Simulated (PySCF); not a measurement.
**Run report: C7H9N, NMR shielding calculation**

C7H9N, computed with GIAO B3LYP/pcSseg-1 NMR shielding, non-relativistic, IEF-PCM dimethylsulfoxide (PySCF 2.14.0).

The geometry comes from this level: GFN2-xTB, coordinate held. Figures and captions count atoms from 1; the log counts them from 0 in places.

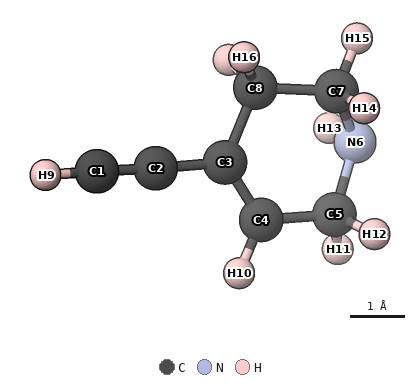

The input geometry (ball-and-stick view, seen at a tilt; atoms are numbered from 1 in the order of the input).

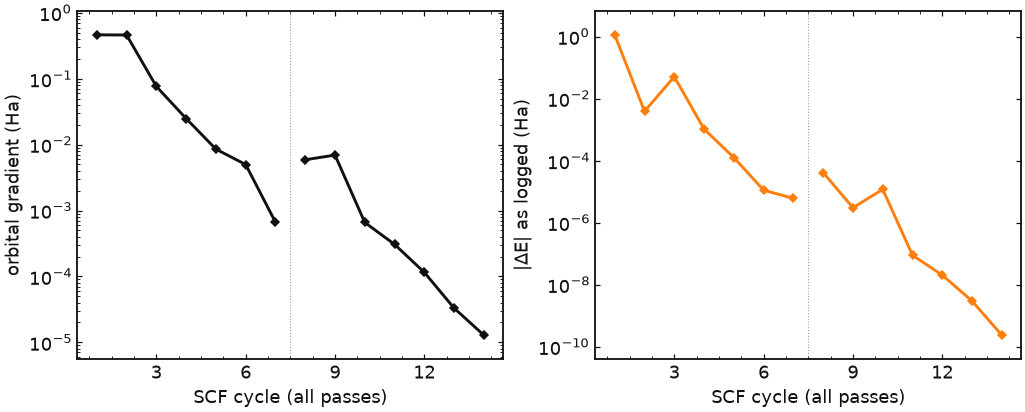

Convergence of the self-consistent field: orbital gradient and size of the energy change against the SCF cycle. The dotted line marks the change from a coarse to the final integration grid. The first 7 cycles use a coarse grid, the final grid takes over at cycle 8, and the field converges after 14 cycles in all.

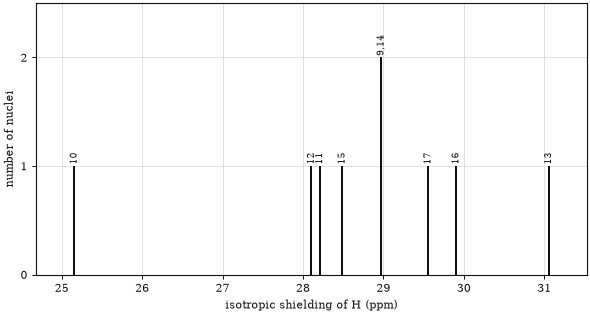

Isotropic shieldings of the hydrogen nuclei in this fixed geometry, labelled by atom number; shielding grows to the right, so chemical shift grows to the left. The least shielded is H10 (25.2 ppm), the most shielded H13 (31.1 ppm).

These pictures come from the run below.

**Input file**
```
{"job": {"kind": "nmr", "xc": "B3LYP", "basis": "pcSseg-1", "solvent": "dimethylsulfoxide", "every": 1, "pop": false}, "charge": 0, "multiplicity": 1}
C      3.451190     0.288499    -0.285451
C      2.264037     0.124272    -0.211233
C      0.861233    -0.031895    -0.105224
C      0.247016    -1.147306    -0.503249
C     -1.238115    -1.332804    -0.385173
N     -1.895753    -0.351635     0.461879
C     -1.396121     0.982711     0.187962
C      0.099917     1.124557     0.493639
H      4.489699     0.416330    -0.359689
H      0.805832    -1.959195    -0.945806
H     -1.463087    -2.332847    -0.003683
H     -1.685244    -1.259966    -1.387300
H     -1.722696    -0.575465     1.438351
H     -1.576759     1.186266    -0.871733
H     -1.975380     1.697446     0.778324
H      0.485350     2.066670     0.097520
H      0.261297     1.134930     1.577535
```

The first line tells a small driver script what to run in PySCF; the rest is the geometry in Å.

Run as:
```bash
OMP_NUM_THREADS=1 python <driver script> task.json out
```

**Output**
```
coarse grid: 14248 points
cycle   1  E = -326.6771379079  dE =  1.144e+00  |g| = 4.650e-01  |ddm| = 3.997e+00
cycle   2  E = -326.6810580328  dE = -3.920e-03  |g| = 4.625e-01  |ddm| = 1.048e+00
cycle   3  E = -326.7322533109  dE = -5.120e-02  |g| = 7.649e-02  |ddm| = 5.316e-01
cycle   4  E = -326.7333010126  dE = -1.048e-03  |g| = 2.493e-02  |ddm| = 9.448e-02
cycle   5  E = -326.7334279226  dE = -1.269e-04  |g| = 8.547e-03  |ddm| = 2.956e-02
cycle   6  E = -326.7334391539  dE = -1.123e-05  |g| = 4.989e-03  |ddm| = 1.059e-02
cycle   7  E = -326.7334452690  dE = -6.115e-06  |g| = 6.652e-04  |ddm| = 3.927e-03
final grid: 137800 points
cycle   8  E = -326.7992328582  dE = -4.150e-05  |g| = 5.899e-03  |ddm| = 4.226e-02
cycle   9  E = -326.7992298053  dE =  3.053e-06  |g| = 6.940e-03  |ddm| = 1.320e-02
cycle  10  E = -326.7992417377  dE = -1.193e-05  |g| = 6.586e-04  |ddm| = 7.748e-03
cycle  11  E = -326.7992418273  dE = -8.963e-08  |g| = 3.060e-04  |ddm| = 9.029e-04
cycle  12  E = -326.7992418478  dE = -2.047e-08  |g| = 1.148e-04  |ddm| = 3.186e-04
cycle  13  E = -326.7992418508  dE = -2.997e-09  |g| = 3.291e-05  |ddm| = 1.139e-04
cycle  14  E = -326.7992418510  dE = -2.372e-10  |g| = 1.279e-05  |ddm| = 3.500e-05
converged SCF energy = -326.7992418510

GIAO shielding tensors (ppm)
atom      isotropic    diamagn.    paramagn.     s11        s22        s33       span
  0 C       99.567     258.372    -158.805     40.159     49.434    209.108    168.949
  1 C       92.253     249.597    -157.344    -16.975     -5.505    299.239    316.214
  2 C       56.753     262.449    -205.696    -48.961     64.303    154.919    203.880
  3 C       31.692     252.753    -221.060    -91.485     35.193    151.367    242.852
  4 C      129.819     243.686    -113.867    114.220    127.608    147.629     33.410
  5 N      219.564     322.608    -103.043    185.487    200.632    272.574     87.087
  6 C      133.390     244.439    -111.048    118.102    128.136    153.933     35.831
  7 C      148.102     246.252     -98.150    131.608    155.906    156.791     25.183
  8 H       28.954      33.895      -4.941     24.834     24.955     37.074     12.240
  9 H       25.155      31.800      -6.645     23.208     24.111     28.146      4.937
 10 H       28.208      27.833       0.375     23.660     27.108     33.855     10.195
 11 H       28.104      28.026       0.079     23.430     27.221     33.662     10.232
 12 H       31.054      33.198      -2.144     23.973     29.209     39.981     16.008
 13 H       28.988      29.938      -0.951     24.399     28.457     34.107      9.707
 14 H       28.487      28.275       0.212     23.269     27.839     34.352     11.083
 15 H       29.903      29.706       0.197     25.859     29.178     34.671      8.813
 16 H       29.554      29.763      -0.209     26.309     28.175     34.179      7.870
```

**Key numbers**

```csv
quantity,value
outcome,converged
total energy,−326.799242 hartree
HOMO,−6.27 eV
LUMO,−0.77 eV
dipole moment,0.57 D
"isotropic shielding, C",31.7 to 148.1 ppm
"isotropic shielding, N",219.6 ppm
"isotropic shielding, H",25.2 to 31.1 ppm
hardware,"1 CPU thread, shared host"
wall time,18 s
peak memory,0.92 GiB
```

Hardware used: one thread of Intel Xeon 6975P-C. The machine was shared with other jobs.
